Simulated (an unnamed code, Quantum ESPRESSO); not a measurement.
# honeycomb BP, 1 layer in a field-effect set-up, part 3 of 7

Wanted: induced charge and band edges of honeycomb BP, 1 layer beside a charged plate.

Quantum ESPRESSO 7.5; plane-wave DFT, LDA, GBRV ultrasoft pseudopotentials; geometry by the unnamed code with PAW datasets.

So far. Step 3 (SCF with pw.x: neutral sheet, no gate): The run needed 16 iterations to bring the estimated error under 1e-07 Ry.

## Step 6: Bands along a path: neutral sheet, no gate

The density is frozen and the levels are solved along a path.

g0.bands.in

```
&control
  prefix = 'g0.bands'
  outdir = './out'
  pseudo_dir = './pseudo'
  calculation = 'bands'
  tefield = .true.
  dipfield = .true.
/
&system
  ibrav = 0
  nat = 2
  ntyp = 2
  ecutwfc = 40
  ecutrho = 200
  occupations = 'smearing'
  smearing = 'fd'
  degauss = 0.004
  edir = 3
  emaxpos = 0.251636
  eopreg = 0.01
  eamp = 0.0
  nbnd = 10
/
&electrons
  conv_thr = 1e-07
  mixing_beta = 0.4
  electron_maxstep = 120
  mixing_mode = 'local-TF'
/
ATOMIC_SPECIES
  P   30.9738  p_lda_v1.5.uspp.F.UPF
  B   10.8100  b_lda_v1.4.uspp.F.UPF
CELL_PARAMETERS angstrom
  3.21398462625137 0.00000000000000 0.00000000000000
  -1.60699231312569 2.78339233370633 -0.00000000000000
  0.00000000000000 0.00000000000000 22.00000000000000
ATOMIC_POSITIONS crystal
  P   0.666666666667 0.333333333333 0.499999988384
  B   0.333333333333 0.666666666667 0.500000011616
K_POINTS crystal_b
4
  0.0000000000 0.0000000000 0.0000000000 14
  0.5000000000 0.0000000000 0.0000000000 14
  0.3333333333 0.3333333333 0.0000000000 14
  0.0000000000 0.0000000000 0.0000000000 1
```

On the command line:

```sh
$ cp -r out/g0.save out/g0.bands.save
$ cp out/g0.xml out/g0.bands.xml
$ OMP_NUM_THREADS=1 mpirun -n 2 pw.x -nk 2 -in g0.bands.in > g0.bands.out
```

The program printed:

```text
[banner, memory and clock lines left out]
Program PWSCF v.7.5 starts

          URL

     Presently no symmetry can be used with electric field

     Atomic positions and unit cell read from directory:
     ./out/g0.bands.save/

     G-vector sticks info

     bravais-lattice index     =            0
     lattice parameter (alat)  =       6.0736  a.u.
     unit-cell volume          =    1328.1206 (a.u.)^3
     number of atoms/cell      =            2
     number of atomic types    =            2
     number of electrons       =         8.00
     number of Kohn-Sham states=           10
     kinetic-energy cutoff     =      40.0000  Ry
     charge density cutoff     =     200.0000  Ry
     Exchange-correlation=  SLA  PZ   NOGX NOGC
                           (   1   1   0   0   0   0   0)

     celldm(1)=   6.073551  celldm(2)=   0.000000  celldm(3)=   0.000000
     celldm(4)=   0.000000  celldm(5)=   0.000000  celldm(6)=   0.000000

     crystal axes: (cart. coord. in units of alat)
               a(1) = (   1.000000   0.000000   0.000000 )
               a(2) = (  -0.500000   0.866025  -0.000000 )
               a(3) = (   0.000000   0.000000   6.845086 )

     reciprocal axes: (cart. coord. in units 2 pi/alat)
               b(1) = (  1.000000  0.577350 -0.000000 )
               b(2) = (  0.000000  1.154701  0.000000 )
               b(3) = ( -0.000000  0.000000  0.146090 )

     PseudoPot. # 1 for P  read from file:
     ./pseudo/p_lda_v1.5.uspp.F.UPF
     Pseudo is Ultrasoft + core correction, Zval =  5.0
     Generated by new atomic code, or converted to UPF format
     Using radial grid of  903 points,  6 beta functions with:
                l(1) =   0
                l(2) =   0
                l(3) =   1
                l(4) =   1
                l(5) =   2
                l(6) =   2
     Q(r) pseudized with  8 coefficients,  rinner =    1.300   1.300   1.300
                                                       1.300   1.300

     PseudoPot. # 2 for B  read from file:
     ./pseudo/b_lda_v1.4.uspp.F.UPF
     Pseudo is Ultrasoft + core correction, Zval =  3.0
     Generated by new atomic code, or converted to UPF format
     Using radial grid of  781 points,  4 beta functions with:
                l(1) =   0
                l(2) =   0
                l(3) =   1
                l(4) =   1
     Q(r) pseudized with  8 coefficients,  rinner =    1.100   1.100   1.100

     atomic species   valence    mass     pseudopotential
     P                 5.00    30.97380     P ( 1.00)
     B                 3.00    10.81000     B ( 1.00)

     No symmetry found

   Cartesian axes

     site n.     atom                  positions (alat units)
         1        P      tau(   1) = (   0.5000000   0.2886751   3.4225427  )
         2        B      tau(   2) = (  -0.0000000   0.5773503   3.4225429  )

     number of k points=    43  Fermi-Dirac smearing, width (Ry)=  0.0040
                       cart. coord. in units 2pi/alat
        k(    1) = (   0.0000000   0.0000000   0.0000000), wk =   0.0465116
        k(    2) = (   0.0357143   0.0206197   0.0000000), wk =   0.0465116
        k(    3) = (   0.0714286   0.0412393   0.0000000), wk =   0.0465116
        k(    4) = (   0.1071429   0.0618590   0.0000000), wk =   0.0465116
        k(    5) = (   0.1428571   0.0824786   0.0000000), wk =   0.0465116
        k(    6) = (   0.1785714   0.1030983   0.0000000), wk =   0.0465116
        k(    7) = (   0.2142857   0.1237179   0.0000000), wk =   0.0465116
        k(    8) = (   0.2500000   0.1443376   0.0000000), wk =   0.0465116
        k(    9) = (   0.2857143   0.1649572   0.0000000), wk =   0.0465116
        k(   10) = (   0.3214286   0.1855769   0.0000000), wk =   0.0465116
        k(   11) = (   0.3571429   0.2061965   0.0000000), wk =   0.0465116
        k(   12) = (   0.3928571   0.2268162   0.0000000), wk =   0.0465116
        k(   13) = (   0.4285714   0.2474358   0.0000000), wk =   0.0465116
        k(   14) = (   0.4642857   0.2680555   0.0000000), wk =   0.0465116
        k(   15) = (   0.5000000   0.2886751   0.0000000), wk =   0.0465116
        k(   16) = (   0.4880952   0.3092948   0.0000000), wk =   0.0465116
        k(   17) = (   0.4761905   0.3299144   0.0000000), wk =   0.0465116
        k(   18) = (   0.4642857   0.3505341   0.0000000), wk =   0.0465116
        k(   19) = (   0.4523810   0.3711537   0.0000000), wk =   0.0465116
        k(   20) = (   0.4404762   0.3917734   0.0000000), wk =   0.0465116
        k(   21) = (   0.4285714   0.4123930   0.0000000), wk =   0.0465116
        k(   22) = (   0.4166667   0.4330127   0.0000000), wk =   0.0465116
        k(   23) = (   0.4047619   0.4536324   0.0000000), wk =   0.0465116
        k(   24) = (   0.3928571   0.4742520   0.0000000), wk =   0.0465116
        k(   25) = (   0.3809524   0.4948717   0.0000000), wk =   0.0465116
        k(   26) = (   0.3690476   0.5154913   0.0000000), wk =   0.0465116
        k(   27) = (   0.3571429   0.5361110   0.0000000), wk =   0.0465116
        k(   28) = (   0.3452381   0.5567306   0.0000000), wk =   0.0465116
        k(   29) = (   0.3333333   0.5773503   0.0000000), wk =   0.0465116
        k(   30) = (   0.3095238   0.5361110   0.0000000), wk =   0.0465116
        k(   31) = (   0.2857143   0.4948717   0.0000000), wk =   0.0465116
        k(   32) = (   0.2619048   0.4536324   0.0000000), wk =   0.0465116
        k(   33) = (   0.2380952   0.4123930   0.0000000), wk =   0.0465116
        k(   34) = (   0.2142857   0.3711537   0.0000000), wk =   0.0465116
        k(   35) = (   0.1904762   0.3299144   0.0000000), wk =   0.0465116
        k(   36) = (   0.1666667   0.2886751   0.0000000), wk =   0.0465116
        k(   37) = (   0.1428571   0.2474358   0.0000000), wk =   0.0465116
        k(   38) = (   0.1190476   0.2061965   0.0000000), wk =   0.0465116
        k(   39) = (   0.0952381   0.1649572   0.0000000), wk =   0.0465116
        k(   40) = (   0.0714286   0.1237179   0.0000000), wk =   0.0465116
        k(   41) = (   0.0476190   0.0824786   0.0000000), wk =   0.0465116
        k(   42) = (   0.0238095   0.0412393   0.0000000), wk =   0.0465116
        k(   43) = (   0.0000000   0.0000000   0.0000000), wk =   0.0465116

     Dense  grid:    63613 G-vectors     FFT dimensions: (  27,  27, 192)

     Smooth grid:    45395 G-vectors     FFT dimensions: (  25,  25, 180)

     The potential is recalculated from file :
     ./out/g0.bands.save/charge-density

     negative rho (up, down):  1.994E-04 0.000E+00

     Adding external electric field

     Computed dipole along edir(3) :
        Dipole               -0.0003 Ry au,         -0.0006 Debye
        Dipole field         -0.0000 Ry au,

        Potential amp.        0.0002 Ry
        Total length         41.1582 bohr

     Starting wfcs are    8 randomized atomic wfcs +    2 random wfcs

     Band Structure Calculation
     Davidson diagonalization with overlap

     ethr =  1.25E-09,  avg # of iterations = 87.1

     End of band structure calculation

          k = 0.0000 0.0000 0.0000 (  5603 PWs)   bands (ev):

   -17.2731  -7.8250  -5.3258  -5.3258   0.1102   0.9402   0.9402   1.3651
     1.5232   1.9694

          k = 0.0357 0.0206 0.0000 (  5633 PWs)   bands (ev):

   -17.2538  -7.8039  -5.4288  -5.3656   0.1323   0.8982   1.0210   1.3893
     1.5500   2.0696

          k = 0.0714 0.0412 0.0000 (  5641 PWs)   bands (ev):

   -17.1960  -7.7406  -5.7204  -5.4784   0.1967   0.7913   1.2566   1.4619
     1.6270   2.3347

          k = 0.1071 0.0619 0.0000 (  5625 PWs)   bands (ev):

   -17.1001  -7.6355  -6.1597  -5.6475   0.2925   0.6558   1.5826   1.6299
     1.7522   2.5608

          k = 0.1429 0.0825 0.0000 (  5633 PWs)   bands (ev):

   -16.9665  -7.4890  -6.7008  -5.8527   0.3321   0.5966   1.7509   1.9259
     2.1195   2.7272

          k = 0.1786 0.1031 0.0000 (  5643 PWs)   bands (ev):

   -16.7959  -7.3051  -7.3018  -6.0751   0.1944   0.7486   1.9640   2.1485
     2.7053   2.7683

          k = 0.2143 0.1237 0.0000 (  5655 PWs)   bands (ev):

   -16.5897  -7.9432  -7.0750  -6.2996   0.0097   0.9925   2.0599   2.2825
     2.4203   3.2224

          k = 0.2500 0.1443 0.0000 (  5669 PWs)   bands (ev):

   -16.3496  -8.5936  -6.8103  -6.5150  -0.1750   1.2901   1.4056   2.5594
     2.7413   3.5340

          k = 0.2857 0.1650 0.0000 (  5665 PWs)   bands (ev):

   -16.0782  -9.2394  -6.7130  -6.5102  -0.3471   0.7177   1.6346   2.9164
     3.1114   3.8938

          k = 0.3214 0.1856 0.0000 (  5676 PWs)   bands (ev):

   -15.7802  -9.8666  -6.8877  -6.1788  -0.4999   0.0426   2.0230   3.3211
     3.5306   4.2996

          k = 0.3571 0.2062 0.0000 (  5696 PWs)   bands (ev):

   -15.4630 -10.4607  -7.0351  -5.8233  -0.6292  -0.6034   2.4519   3.7703
     3.9985   4.7489

          k = 0.3929 0.2268 0.0000 (  5684 PWs)   bands (ev):

   -15.1403 -11.0030  -7.1523  -5.4568  -1.2009  -0.7322   2.9154   4.2599
     4.5142   5.2368

          k = 0.4286 0.2474 0.0000 (  5690 PWs)   bands (ev):

   -14.8381 -11.4642  -7.2372  -5.1065  -1.7190  -0.8069   3.4006   4.7814
     5.0723   5.6707

          k = 0.4643 0.2681 0.0000 (  5680 PWs)   bands (ev):

   -14.6056 -11.7930  -7.2887  -4.8283  -2.0989  -0.8522   3.8664   5.3096
     5.3229   5.7259

          k = 0.5000 0.2887 0.0000 (  5700 PWs)   bands (ev):

   -14.5142 -11.9166  -7.3059  -4.7155  -2.2457  -0.8674   4.1218   5.1023
     5.6642   6.1232

          k = 0.4881 0.3093 0.0000 (  5690 PWs)   bands (ev):

   -14.5089 -11.9119  -7.3440  -4.7085  -2.2461  -0.8167   4.1264   5.1090
     5.6023   6.1309

          k = 0.4762 0.3299 0.0000 (  5692 PWs)   bands (ev):

   -14.4934 -11.8979  -7.4543  -4.6875  -2.2474  -0.6685   4.1401   5.1292
     5.4164   6.1544

          k = 0.4643 0.3505 0.0000 (  5688 PWs)   bands (ev):

   -14.4676 -11.8748  -7.6267  -4.6525  -2.2504  -0.4330   4.1624   5.1292
     5.1625   6.1943

          k = 0.4524 0.3712 0.0000 (  5666 PWs)   bands (ev):

   -14.4320 -11.8429  -7.8474  -4.6038  -2.2566  -0.1241   4.1923   4.7865
     5.2084   6.2506

          k = 0.4405 0.3918 0.0000 (  5680 PWs)   bands (ev):

   -14.3873 -11.8030  -8.1022  -4.5413  -2.2679   0.2439   4.2288   4.4264
     5.2663   6.3234

          k = 0.4286 0.4124 0.0000 (  5690 PWs)   bands (ev):

   -14.3341 -11.7560  -8.3779  -4.4656  -2.2865   0.6574   4.0723   4.2700
     5.3349   6.4125

          k = 0.4167 0.4330 0.0000 (  5704 PWs)   bands (ev):

   -14.2738 -11.7034  -8.6624  -4.3769  -2.3154   1.1040   3.7390   4.3138
     5.4124   6.5180

          k = 0.4048 0.4536 0.0000 (  5716 PWs)   bands (ev):

   -14.2077 -11.6471  -8.9449  -4.2760  -2.3574   1.5716   3.4363   4.3575
     5.4959   6.6396

          k = 0.3929 0.4743 0.0000 (  5700 PWs)   bands (ev):

   -14.1382 -11.5903  -9.2147  -4.1641  -2.4151   2.0465   3.1718   4.3988
     5.5809   6.7775

          k = 0.3810 0.4949 0.0000 (  5702 PWs)   bands (ev):

   -14.0682 -11.5371  -9.4602  -4.0432  -2.4897   2.5109   2.9513   4.4369
     5.6608   6.9316

          k = 0.3690 0.5155 0.0000 (  5710 PWs)   bands (ev):

   -14.0020 -11.4932  -9.6688  -3.9174  -2.5798   2.7788   2.9375   4.4750
     5.7273   6.9698

          k = 0.3571 0.5361 0.0000 (  5722 PWs)   bands (ev):

   -13.9452 -11.4639  -9.8270  -3.7949  -2.6782   2.6566   3.2830   4.5225
     5.7757   6.9290

          k = 0.3452 0.5567 0.0000 (  5728 PWs)   bands (ev):

   -13.9049 -11.4516  -9.9237  -3.6942  -2.7660   2.5846   3.4963   4.5812
     5.8126   6.9273

          k = 0.3333 0.5774 0.0000 (  5730 PWs)   bands (ev):

   -13.8896 -11.4504  -9.9551  -3.6509  -2.8057   2.5612   3.5612   4.6140
     5.8365   6.9578

          k = 0.3095 0.5361 0.0000 (  5726 PWs)   bands (ev):

   -13.9638 -11.4206  -9.8499  -3.8366  -2.6272   2.6467   3.3911   4.4545
     5.5806   6.9376

          k = 0.2857 0.4949 0.0000 (  5714 PWs)   bands (ev):

   -14.1909 -11.2663  -9.5932  -4.2409  -2.2234   2.8777   3.0350   4.0876
     5.0009   6.1707

          k = 0.2619 0.4536 0.0000 (  5708 PWs)   bands (ev):

   -14.5287 -10.9678  -9.2474  -4.7103  -1.7193   2.6146   3.2093   3.6338
     4.4186   5.4570

          k = 0.2381 0.4124 0.0000 (  5698 PWs)   bands (ev):

   -14.9179 -10.5561  -8.8444  -5.1894  -1.1496   2.1862   3.1362   3.5616
     3.9119   4.8302

          k = 0.2143 0.3712 0.0000 (  5676 PWs)   bands (ev):

   -15.3161 -10.0619  -8.4027  -5.6528  -0.5263   1.7809   2.6289   3.4802
     3.6721   4.2055

          k = 0.1905 0.3299 0.0000 (  5664 PWs)   bands (ev):

   -15.6987  -9.5062  -7.9365  -6.0861   0.1424   1.4175   2.1439   3.1034
     3.3440   3.6462

          k = 0.1667 0.2887 0.0000 (  5656 PWs)   bands (ev):

   -16.0518  -8.9044  -7.4595  -6.4802   0.8486   1.1085   1.7025   2.7653
     2.9156   3.1524

          k = 0.1429 0.2474 0.0000 (  5654 PWs)   bands (ev):

   -16.3670  -8.2700  -6.9876  -6.8293   0.8611   1.3186   1.5813   2.4550
     2.5162   2.7243

          k = 0.1190 0.2062 0.0000 (  5648 PWs)   bands (ev):

   -16.6392  -7.6185  -7.1294  -6.5390   0.6730   1.0085   2.1590   2.1633
     2.3360   2.3613

          k = 0.0952 0.1650 0.0000 (  5642 PWs)   bands (ev):

   -16.8652  -7.3778  -6.9708  -6.1341   0.5166   0.8079   1.8791   1.8795
     2.0626   2.8489

          k = 0.0714 0.1237 0.0000 (  5654 PWs)   bands (ev):

   -17.0427  -7.5726  -6.3588  -5.7943   0.3595   0.7498   1.5903   1.6550
     1.8288   2.6329

          k = 0.0476 0.0825 0.0000 (  5649 PWs)   bands (ev):

   -17.1704  -7.7126  -5.8319  -5.5382   0.2255   0.7976   1.2943   1.4941
     1.6611   2.4498

          k = 0.0238 0.0412 0.0000 (  5635 PWs)   bands (ev):

   -17.2474  -7.7968  -5.4616  -5.3794   0.1396   0.8893   1.0430   1.3974
     1.5587   2.1021

          k = 0.0000 0.0000 0.0000 (  5603 PWs)   bands (ev):

   -17.2731  -7.8250  -5.3258  -5.3258   0.1102   0.9402   0.9402   1.3651
     1.5232   1.9694

     XML data file, pseudopotentials, collected wavefunctions

```

This step gave:

```
valence top, on the run's zero       : -3.651 eV
conduction bottom, on the run's zero : -2.806 eV
gap by band count                    : 0.8452 eV
```

Band numbers count within the set of bands kept for display. Electronic bands along the path, in eV, zero at the highest filled level of the SCF mesh; v1 is the highest filled band, c1 the lowest empty one:

```csv
point,v3,v2,v1,c1,c2,c3,c4
Γ,-4.18,-1.68,-1.68,3.76,4.59,4.59,5.01
M,-8.27,-3.66,-1.07,1.40,2.78,7.77,8.75
K,-7.80,-6.31,0.00,0.84,6.21,7.21,8.26
Γ,-4.18,-1.68,-1.68,3.76,4.59,4.59,5.01
```

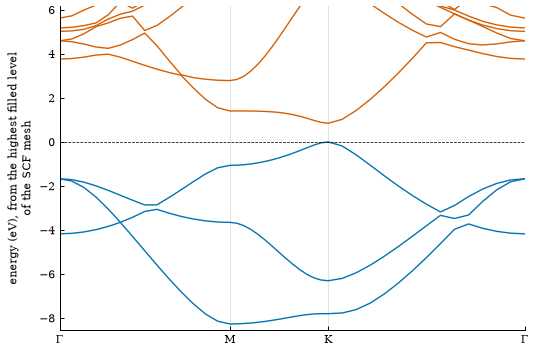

Electronic bands along the path; lines of filled and empty bands in two colours.

Along this path the valence top lies at K and the conduction bottom at K.

(Part 3 of 7 ends here.)

[Logs are printed without paths, hosts, clocks, repeated set-up lines and the standing remarks that a program may print on its own settings, such as how far it seeks lower states.]

[Hosts, paths, dates, database ids (printed as entryN), source tags and the programs' standing remarks are cut or masked in the printed files.]

[Maps of the electrostatic potential energy from the unnamed code leave out the sawtooth potential of an applied field or a dipole correction, so their vacuum need not be flat; planar profiles and work functions include it.]
